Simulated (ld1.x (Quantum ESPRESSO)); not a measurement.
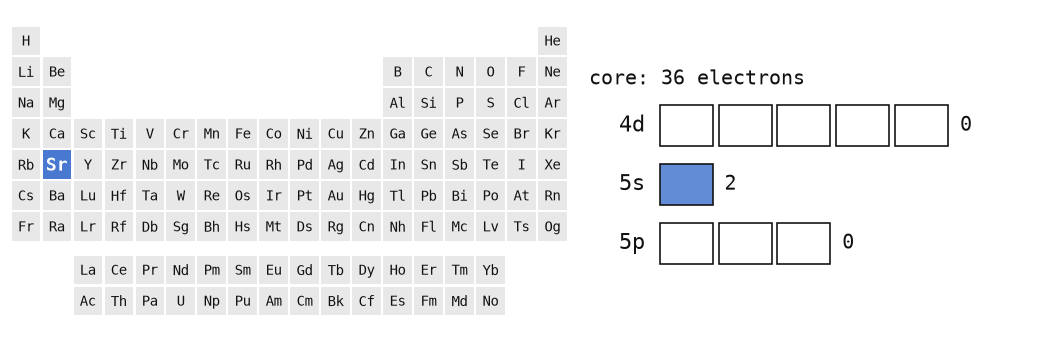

Left, the place of strontium in the periodic table; right, the valence shells of the reference configuration: a box for each of the 2l + 1 orbitals, shaded by the share of the shell that is filled, with the electron count at the right.

**Pseudopotential generation: Sr (part 1 of 2)**

Strontium (Sr, Z = 38), core [Kr], reference valence 4d0 5s2 5p0, valence charge 2. Computed at this level: TM potential, LDA (PZ), fully relativistic, made with ld1.x (Quantum ESPRESSO) 7.5.

### Log
```
     Program LD1 v.7.5
     --------------------------- All-electron run ----------------------------

     Sr
     dirac relativistic calculation

     atomic number is 38.00
     dft =PZ   lsd =0 sic =0 latt =0  beta=0.20 tr2=1.0E-14
     Exchange-correlation= PZ
                           (   1   1   0   0   0   0   0)
     mesh =1221 r(mesh) = 100.72700 a.u. xmin = -7.00 dx = 0.01250
     1 Ry =  13.60569312 eV, c = 137.03599908

     n l j   nl                  e(Ry)          e(Ha)          e(eV)
     Spin orbit split results
     1 0 0.5 1S 1( 2.00)     -1169.1054      -584.5527    -15906.4899
     2 0 0.5 2S 1( 2.00)      -158.3120       -79.1560     -2153.9442
     2 1 0.5 2P 1( 2.00)      -144.1913       -72.0957     -1961.8231
     2 1 1.5 2P 1( 4.00)      -139.1727       -69.5863     -1893.5410
     3 0 0.5 3S 1( 2.00)       -24.4410       -12.2205      -332.5366
     3 1 0.5 3P 1( 2.00)       -19.3115        -9.6557      -262.7459
     3 1 1.5 3P 1( 4.00)       -18.5404        -9.2702      -252.2549
     4 0 0.5 4S 1( 2.00)        -3.0057        -1.5028       -40.8943
     4 1 0.5 4P 1( 2.00)        -1.7382        -0.8691       -23.6501
     4 1 1.5 4P 1( 4.00)        -1.6514        -0.8257       -22.4691
     3 2 1.5 3D 1( 4.00)        -9.4999        -4.7499      -129.2523
     3 2 2.5 3D 1( 6.00)        -9.3652        -4.6826      -127.4199
     4 2 1.5 4D 1( 0.00)        -0.1055        -0.0527        -1.4347
     4 2 2.5 4D 1( 0.00)        -0.1020        -0.0510        -1.3872
     5 0 0.5 5S 1( 2.00)        -0.2679        -0.1340        -3.6452
     5 1 0.5 5P 1( 0.00)        -0.1004        -0.0502        -1.3666
     5 1 1.5 5P 1( 0.00)        -0.0955        -0.0477        -1.2987
     Averaged results
     1 0     1S 1( 2.00)     -1169.1054      -584.5527    -15906.4899
     2 0     2S 1( 2.00)      -158.3120       -79.1560     -2153.9442
     2 1     2P 1( 6.00)      -140.8456       -70.4228     -1916.3017
     3 0     3S 1( 2.00)       -24.4410       -12.2205      -332.5366
     3 1     3P 1( 6.00)       -18.7974        -9.3987      -255.7519
     4 0     4S 1( 2.00)        -3.0057        -1.5028       -40.8943
     4 1     4P 1( 6.00)        -1.6804        -0.8402       -22.8627
     3 2     3D 1(10.00)        -9.4191        -4.7095      -128.1529
     4 2     4D 1( 0.00)        -0.1034        -0.0517        -1.4062
     5 0     5S 1( 2.00)        -0.2679        -0.1340        -3.6452
     5 1     5P 1( 0.00)        -0.0971        -0.0486        -1.3214

     final scf error:  4.3E-15 reached in  31 iterations

     Etot =   -6352.237179 Ry,   -3176.118589 Ha,  -86426.589696 eV

     Ekin =    6541.346140 Ry,    3270.673070 Ha,   88999.548194 eV
     Encl =  -15336.673978 Ry,   -7668.336989 Ha, -208666.079667 eV
     Eh   =    2645.770760 Ry,    1322.885380 Ha,   35997.545037 eV
     Exc  =    -202.680101 Ry,    -101.340051 Ha,   -2757.603261 eV

     normalization and overlap integrals

     s(1S/1S) =  1.000000  <r> =   0.0392  <r2> =    0.0021  r(max) =   0.0257
     s(2S/2S) =  1.000000  <r> =   0.1724  <r2> =    0.0351  r(max) =   0.1459
     s(2P/2P) =  1.000000  <r> =   0.1476  <r2> =    0.0267  r(max) =   0.1136
     s(2P/2P) =  1.000000  <r> =   0.1518  <r2> =    0.0281  r(max) =   0.1165
     s(3S/3S) =  1.000000  <r> =   0.4929  <r2> =    0.2791  r(max) =   0.4382
     s(3P/3P) =  1.000000  <r> =   0.4920  <r2> =    0.2830  r(max) =   0.4274
     s(3P/3P) =  1.000000  <r> =   0.5026  <r2> =    0.2950  r(max) =   0.4328
     s(4S/4S) =  1.000000  <r> =   1.3559  <r2> =    2.0932  r(max) =   1.1911
     s(4P/4P) =  1.000000  <r> =   1.5460  <r2> =    2.7612  r(max) =   1.3001
     s(4P/4P) =  1.000000  <r> =   1.5812  <r2> =    2.8895  r(max) =   1.3330
     s(3D/3D) =  1.000000  <r> =   0.4965  <r2> =    0.3008  r(max) =   0.3725
     s(3D/3D) =  1.000000  <r> =   0.5002  <r2> =    0.3051  r(max) =   0.3772
     s(4D/4D) =  1.000000  <r> =   3.4282  <r2> =   15.2031  r(max) =   2.1434
     s(4D/4D) =  1.000000  <r> =   3.4758  <r2> =   15.6295  r(max) =   2.1704
     s(5S/5S) =  1.000000  <r> =   4.2715  <r2> =   20.8207  r(max) =   3.6234
     s(5P/5P) =  1.000000  <r> =   5.7617  <r2> =   38.2298  r(max) =   4.7703
     s(5P/5P) =  1.000000  <r> =   5.8782  <r2> =   39.7791  r(max) =   4.8911

     ------------------------ End of All-electron run ------------------------

     --------------------- Generating NC pseudopotential ---------------------

      Generating local potential from pseudized AE potential:
      Matching radius rcloc =   2.2000
      Enforcing V''(0)=0 (lloc=-2)

      Local pseudo, rcloc= 2.198 Estimated cut-off energy=     6.55 Ry

     Fully relativistic calculation: |psi|^2

     Wfc 5S LC norm =  0.99997950 SC norm =  0.00001921 missing  0.00000129

     Wfc 5P LC norm =  0.99998888 SC norm =  0.00001094 missing  0.00000018

     Wfc 5P LC norm =  0.99998926 SC norm =  0.00000876 missing  0.00000198

     Wfc 4D LC norm =  0.99996361 SC norm =  0.00003634 missing  0.00000005

     Wfc 4D LC norm =  0.99996454 SC norm =  0.00003335 missing  0.00000211

      Wfc   5S  rcut= 2.684  Using Troullier-Martins method

      Wfc   5P  rcut= 3.279  Using Troullier-Martins method

      Wfc   5P  rcut= 3.279  Using Troullier-Martins method

      Wfc   4D  rcut= 3.534  Using Troullier-Martins method

      Wfc   4D  rcut= 3.534  Using Troullier-Martins method

     ------------------- End of pseudopotential generation -------------------

     --------------------------- All-electron run ----------------------------

     Sr
     dirac relativistic calculation

     atomic number is 38.00
     dft =PZ   lsd =0 sic =0 latt =0  beta=0.20 tr2=1.0E-14
     Exchange-correlation= PZ
                           (   1   1   0   0   0   0   0)
     mesh =1221 r(mesh) = 100.72700 a.u. xmin = -7.00 dx = 0.01250
     1 Ry =  13.60569312 eV, c = 137.03599908

     n l j   nl                  e(Ry)          e(Ha)          e(eV)
     Spin orbit split results
     1 0 0.5 1S 1( 2.00)     -1169.1054      -584.5527    -15906.4899
     2 0 0.5 2S 1( 2.00)      -158.3120       -79.1560     -2153.9442
     2 1 0.5 2P 1( 2.00)      -144.1913       -72.0957     -1961.8231
     2 1 1.5 2P 1( 4.00)      -139.1727       -69.5863     -1893.5410
     3 0 0.5 3S 1( 2.00)       -24.4410       -12.2205      -332.5366
     3 1 0.5 3P 1( 2.00)       -19.3115        -9.6557      -262.7459
     3 1 1.5 3P 1( 4.00)       -18.5404        -9.2702      -252.2549
     4 0 0.5 4S 1( 2.00)        -3.0057        -1.5028       -40.8943
     4 1 0.5 4P 1( 2.00)        -1.7382        -0.8691       -23.6501
     4 1 1.5 4P 1( 4.00)        -1.6514        -0.8257       -22.4691
     3 2 1.5 3D 1( 4.00)        -9.4999        -4.7499      -129.2523
     3 2 2.5 3D 1( 6.00)        -9.3652        -4.6826      -127.4199
     4 2 1.5 4D 1( 0.00)        -0.1055        -0.0527        -1.4347
     4 2 2.5 4D 1( 0.00)        -0.1020        -0.0510        -1.3872
     5 0 0.5 5S 1( 2.00)        -0.2679        -0.1340        -3.6452
     5 1 0.5 5P 1( 0.00)        -0.1004        -0.0502        -1.3666
     5 1 1.5 5P 1( 0.00)        -0.0955        -0.0477        -1.2987
     Averaged results
     1 0     1S 1( 2.00)     -1169.1054      -584.5527    -15906.4899
     2 0     2S 1( 2.00)      -158.3120       -79.1560     -2153.9442
     2 1     2P 1( 6.00)      -140.8456       -70.4228     -1916.3017
     3 0     3S 1( 2.00)       -24.4410       -12.2205      -332.5366
     3 1     3P 1( 6.00)       -18.7974        -9.3987      -255.7519
     4 0     4S 1( 2.00)        -3.0057        -1.5028       -40.8943
     4 1     4P 1( 6.00)        -1.6804        -0.8402       -22.8627
     3 2     3D 1(10.00)        -9.4191        -4.7095      -128.1529
     4 2     4D 1( 0.00)        -0.1034        -0.0517        -1.4062
     5 0     5S 1( 2.00)        -0.2679        -0.1340        -3.6452
     5 1     5P 1( 0.00)        -0.0971        -0.0486        -1.3214

     final scf error:  4.3E-15 reached in  31 iterations

     Etot =   -6352.237179 Ry,   -3176.118589 Ha,  -86426.589696 eV

     Ekin =    6541.346140 Ry,    3270.673070 Ha,   88999.548194 eV
     Encl =  -15336.673978 Ry,   -7668.336989 Ha, -208666.079667 eV
     Eh   =    2645.770760 Ry,    1322.885380 Ha,   35997.545037 eV
     Exc  =    -202.680101 Ry,    -101.340051 Ha,   -2757.603261 eV

     normalization and overlap integrals

     s(1S/1S) =  1.000000  <r> =   0.0392  <r2> =    0.0021  r(max) =   0.0257
     s(2S/2S) =  1.000000  <r> =   0.1724  <r2> =    0.0351  r(max) =   0.1459
     s(2P/2P) =  1.000000  <r> =   0.1476  <r2> =    0.0267  r(max) =   0.1136
     s(2P/2P) =  1.000000  <r> =   0.1518  <r2> =    0.0281  r(max) =   0.1165
     s(3S/3S) =  1.000000  <r> =   0.4929  <r2> =    0.2791  r(max) =   0.4382
     s(3P/3P) =  1.000000  <r> =   0.4920  <r2> =    0.2830  r(max) =   0.4274
     s(3P/3P) =  1.000000  <r> =   0.5026  <r2> =    0.2950  r(max) =   0.4328
     s(4S/4S) =  1.000000  <r> =   1.3559  <r2> =    2.0932  r(max) =   1.1911
     s(4P/4P) =  1.000000  <r> =   1.5460  <r2> =    2.7612  r(max) =   1.3001
     s(4P/4P) =  1.000000  <r> =   1.5812  <r2> =    2.8895  r(max) =   1.3330
     s(3D/3D) =  1.000000  <r> =   0.4965  <r2> =    0.3008  r(max) =   0.3725
     s(3D/3D) =  1.000000  <r> =   0.5002  <r2> =    0.3051  r(max) =   0.3772
     s(4D/4D) =  1.000000  <r> =   3.4282  <r2> =   15.2031  r(max) =   2.1434
     s(4D/4D) =  1.000000  <r> =   3.4758  <r2> =   15.6295  r(max) =   2.1704
     s(5S/5S) =  1.000000  <r> =   4.2715  <r2> =   20.8207  r(max) =   3.6234
     s(5P/5P) =  1.000000  <r> =   5.7617  <r2> =   38.2298  r(max) =   4.7703
     s(5P/5P) =  1.000000  <r> =   5.8782  <r2> =   39.7791  r(max) =   4.8911

     ------------------------ End of All-electron run ------------------------

     Computing logarithmic derivative in   3.83314
     Computing logarithmic derivative in   3.83314
     Computing the partial wave expansion
     R is outside the sphere for l=    0 j= 0.50
     R is outside the sphere for l=    1 j= 0.50
     R is outside the sphere for l=    1 j= 1.50
     R is outside the sphere for l=    2 j= 1.50
     R is outside the sphere for l=    2 j= 2.50

     ---------------------- Testing the pseudopotential ----------------------

     Sr
     dirac relativistic calculation

     atomic number is 38.00   valence charge is  2.00
     dft =PZ   lsd =0 sic =0 latt =0  beta=0.20 tr2=1.0E-14
     mesh =1221 r(mesh) = 100.72700 xmin = -7.00 dx = 0.01250

     n l  j  nl             e AE (Ry)       e PS (Ry)    De AE-PS (Ry)
     3 2 1.5 4D   1( 0.00)       -0.10545       -0.10545       -0.00000
     3 2 2.5 4D   1( 0.00)       -0.10196       -0.10196        0.00000
     1 0 0.5 5S   1( 2.00)       -0.26792       -0.26792       -0.00000
     2 1 0.5 5P   1( 0.00)       -0.10045       -0.10045       -0.00000
     2 1 1.5 5P   1( 0.00)       -0.09545       -0.09545       -0.00000

     eps = 1.8E-17  iter =  6

     Etot =   -6352.237179 Ry,   -3176.118589 Ha,  -86426.589696 eV
     Etotps =    -1.234813 Ry,      -0.617406 Ha,     -16.800482 eV

     Ekin =       0.310717 Ry,       0.155359 Ha,       4.227523 eV
     Encl =      -2.344045 Ry,      -1.172023 Ha,     -31.892359 eV
     Ehrt =       0.843141 Ry,       0.421571 Ha,      11.471524 eV
     Ecxc =      -0.481309 Ry,      -0.240654 Ha,      -6.548536 eV
     Epseu=       0.436682 Ry,       0.218341 Ha,       5.941366 eV

     ---------------------- End of pseudopotential test ----------------------
```

### Output of the test run (extracts)
```
     ---------------------- Testing the pseudopotential ----------------------

     Sr
     dirac relativistic calculation

     atomic number is 38.00   valence charge is  2.00
     dft =PZ   lsd =0 sic =0 latt =0  beta=0.20 tr2=1.0E-14
     mesh =1221 r(mesh) = 100.72700 xmin = -7.00 dx = 0.01250

     n l  j  nl             e AE (Ry)       e PS (Ry)    De AE-PS (Ry)
     3 2 1.5 4D   1( 0.00)       -0.10545       -0.10545       -0.00000
     3 2 2.5 4D   1( 0.00)       -0.10196       -0.10196        0.00000
     1 0 0.5 5S   1( 2.00)       -0.26792       -0.26792       -0.00000
     2 1 0.5 5P   1( 0.00)       -0.10045       -0.10045       -0.00000
     2 1 1.5 5P   1( 0.00)       -0.09545       -0.09545       -0.00000

     eps = 1.1E-17  iter =  6

     Etot =   -6352.237179 Ry,   -3176.118589 Ha,  -86426.589696 eV
     Etotps =    -1.234813 Ry,      -0.617406 Ha,     -16.800482 eV

     Ekin =       0.310717 Ry,       0.155359 Ha,       4.227523 eV
     Encl =      -2.344045 Ry,      -1.172023 Ha,     -31.892359 eV
     Ehrt =       0.843141 Ry,       0.421571 Ha,      11.471524 eV
     Ecxc =      -0.481309 Ry,      -0.240654 Ha,      -6.548536 eV
     Epseu=       0.436682 Ry,       0.218341 Ha,       5.941366 eV

     ---------------------- End of pseudopotential test ----------------------

     ---------------------- Testing the pseudopotential ----------------------

     Sr
     dirac relativistic calculation

     atomic number is 38.00   valence charge is  2.00
     dft =PZ   lsd =0 sic =0 latt =0  beta=0.20 tr2=1.0E-14
     mesh =1221 r(mesh) = 100.72700 xmin = -7.00 dx = 0.01250

     n l  j  nl             e AE (Ry)       e PS (Ry)    De AE-PS (Ry)
     3 2 1.5 4D   1( 0.00)       -0.51713       -0.50066       -0.01646  !
     3 2 2.5 4D   1( 0.00)       -0.51226       -0.49610       -0.01616  !
     1 0 0.5 5S   1( 1.00)       -0.63107       -0.62556       -0.00552  !
     2 1 0.5 5P   1( 0.00)       -0.41430       -0.41458        0.00028
     2 1 1.5 5P   1( 0.00)       -0.40562       -0.40630        0.00067

     eps = 9.8E-17  iter = 13

     Etot =   -6351.791548 Ry,   -3175.895774 Ha,  -86420.526583 eV
     Etotps =    -0.790300 Ry,      -0.395150 Ha,     -10.752581 eV
     dEtot_ae =       0.445631 Ry
     dEtot_ps =       0.444513 Ry,   Delta E=       0.001118 Ry

     Ekin =       0.201753 Ry,       0.100876 Ha,       2.744985 eV
     Encl =      -1.220913 Ry,      -0.610456 Ha,     -16.611362 eV
     Ehrt =       0.228724 Ry,       0.114362 Ha,       3.111948 eV
     Ecxc =      -0.213734 Ry,      -0.106867 Ha,      -2.907995 eV
     Epseu=       0.213870 Ry,       0.106935 Ha,       2.909844 eV

     ---------------------- End of pseudopotential test ----------------------

     ---------------------- Testing the pseudopotential ----------------------

     Sr
     dirac relativistic calculation

     atomic number is 38.00   valence charge is  2.00
     dft =PZ   lsd =0 sic =0 latt =0  beta=0.20 tr2=1.0E-14
     mesh =1221 r(mesh) = 100.72700 xmin = -7.00 dx = 0.01250

     n l  j  nl             e AE (Ry)       e PS (Ry)    De AE-PS (Ry)
     3 2 1.5 4D   1( 0.00)       -0.30093       -0.29774       -0.00318
     3 2 2.5 4D   1( 0.00)       -0.29672       -0.29364       -0.00307
     1 0 0.5 5S   1( 1.50)       -0.44369       -0.44337       -0.00032
     2 1 0.5 5P   1( 0.00)       -0.25099       -0.25186        0.00087
     2 1 1.5 5P   1( 0.00)       -0.24415       -0.24503        0.00088

     eps = 4.2E-15  iter = 12

     Etot =   -6352.059864 Ry,   -3176.029932 Ha,  -86424.177209 eV
     Etotps =    -1.057443 Ry,      -0.528721 Ha,     -14.387241 eV
     dEtot_ae =       0.177315 Ry
     dEtot_ps =       0.177370 Ry,   Delta E=      -0.000055 Ry

     Ekin =       0.264703 Ry,       0.132351 Ha,       3.601463 eV
     Encl =      -1.798380 Ry,      -0.899190 Ha,     -24.468202 eV
     Ehrt =       0.496526 Ry,       0.248263 Ha,       6.755584 eV
     Ecxc =      -0.347780 Ry,      -0.173890 Ha,      -4.731785 eV
     Epseu=       0.327488 Ry,       0.163744 Ha,       4.455699 eV

     ---------------------- End of pseudopotential test ----------------------

     ---------------------- Testing the pseudopotential ----------------------

     Sr
     dirac relativistic calculation

     atomic number is 38.00   valence charge is  2.00
     dft =PZ   lsd =0 sic =0 latt =0  beta=0.20 tr2=1.0E-14
     mesh =1221 r(mesh) = 100.72700 xmin = -7.00 dx = 0.01250

     n l  j  nl             e AE (Ry)       e PS (Ry)    De AE-PS (Ry)
     3 2 1.5 4D   1( 0.00)       -0.17342       -0.16642       -0.00700  !
     3 2 2.5 4D   1( 0.00)       -0.16935       -0.16248       -0.00688  !
     1 0 0.5 5S   1( 1.00)       -0.31853       -0.31563       -0.00291
     2 1 0.5 5P   1( 0.33)       -0.14125       -0.14120       -0.00005
     2 1 1.5 5P   1( 0.67)       -0.13570       -0.13576        0.00006

     eps = 2.7E-15  iter = 13

     Etot =   -6352.061549 Ry,   -3176.030774 Ha,  -86424.200133 eV
     Etotps =    -1.060299 Ry,      -0.530149 Ha,     -14.426102 eV
     dEtot_ae =       0.175630 Ry
     dEtot_ps =       0.174514 Ry,   Delta E=       0.001116 Ry

     Ekin =       0.360498 Ry,       0.180249 Ha,       4.904830 eV
     Encl =      -2.029353 Ry,      -1.014677 Ha,     -27.610756 eV
     Ehrt =       0.733247 Ry,       0.366624 Ha,       9.976336 eV
     Ecxc =      -0.421319 Ry,      -0.210660 Ha,      -5.732339 eV
     Epseu=       0.296628 Ry,       0.148314 Ha,       4.035826 eV

     ---------------------- End of pseudopotential test ----------------------

     ---------------------- Testing the pseudopotential ----------------------

     Sr
     dirac relativistic calculation

     atomic number is 38.00   valence charge is  2.00
     dft =PZ   lsd =0 sic =0 latt =0  beta=0.20 tr2=1.0E-14
     mesh =1221 r(mesh) = 100.72700 xmin = -7.00 dx = 0.01250

     n l  j  nl             e AE (Ry)       e PS (Ry)    De AE-PS (Ry)
     3 2 1.5 4D   1( 0.40)       -0.07564       -0.02580       -0.04985  !
     3 2 2.5 4D   1( 0.60)       -0.07286       -0.02464       -0.04821  !
     1 0 0.5 5S   1( 1.00)       -0.25106       -0.24883       -0.00223
     2 1 0.5 5P   1( 0.00)       -0.09577       -0.09577        0.00000
     2 1 1.5 5P   1( 0.00)       -0.09151       -0.09151        0.00000

     eps = 7.8E-15  iter = 15

     Etot =   -6352.065208 Ry,   -3176.032604 Ha,  -86424.249922 eV
     Etotps =    -0.273937 Ry,      -0.136969 Ha,      -3.727103 eV
     dEtot_ae =       0.171970 Ry
     dEtot_ps =       0.960876 Ry,   Delta E=      -0.788905 Ry

     Ekin =      -0.273937 Ry,      -0.136969 Ha,      -3.727103 eV
     Encl =       0.000000 Ry,       0.000000 Ha,       0.000000 eV
     Ehrt =       0.000000 Ry,       0.000000 Ha,       0.000000 eV
     Ecxc =       0.000000 Ry,       0.000000 Ha,       0.000000 eV

     ---------------------- End of pseudopotential test ----------------------

     ---------------------- Testing the pseudopotential ----------------------

     Sr
     dirac relativistic calculation

     atomic number is 38.00   valence charge is  2.00
     dft =PZ   lsd =0 sic =0 latt =0  beta=0.20 tr2=1.0E-14
     mesh =1221 r(mesh) = 100.72700 xmin = -7.00 dx = 0.01250

     n l  j  nl             e AE (Ry)       e PS (Ry)    De AE-PS (Ry)
     3 2 1.5 4D   1( 0.00)       -0.58216       -0.54083       -0.04133  !
     3 2 2.5 4D   1( 0.00)       -0.57693       -0.53563       -0.04130  !
     1 0 0.5 5S   1( 0.00)       -0.67694       -0.70929        0.03235  !
     2 1 0.5 5P   1( 0.33)       -0.45769       -0.44511       -0.01258  !
     2 1 1.5 5P   1( 0.67)       -0.44896       -0.43912       -0.00984  !

     eps = 5.1E-15  iter = 12

     Etot =   -6351.568149 Ry,   -3175.784075 Ha,  -86417.487091 eV
     Etotps =    -0.580317 Ry,      -0.290159 Ha,      -7.895619 eV
     dEtot_ae =       0.669029 Ry
     dEtot_ps =       0.654495 Ry,   Delta E=       0.014534 Ry

     Ekin =       0.349113 Ry,       0.174556 Ha,       4.749924 eV
     Encl =      -1.173959 Ry,      -0.586980 Ha,     -15.972527 eV
     Ehrt =       0.192814 Ry,       0.096407 Ha,       2.623368 eV
     Ecxc =      -0.179100 Ry,      -0.089550 Ha,      -2.436778 eV
     Epseu=       0.230815 Ry,       0.115407 Ha,       3.140394 eV

     ---------------------- End of pseudopotential test ----------------------
```

(Continued in part 2.) Outcome of the run: generated, with a ghost state.

Cost: the run behind this took 2.2 s on one thread (processor not recorded).
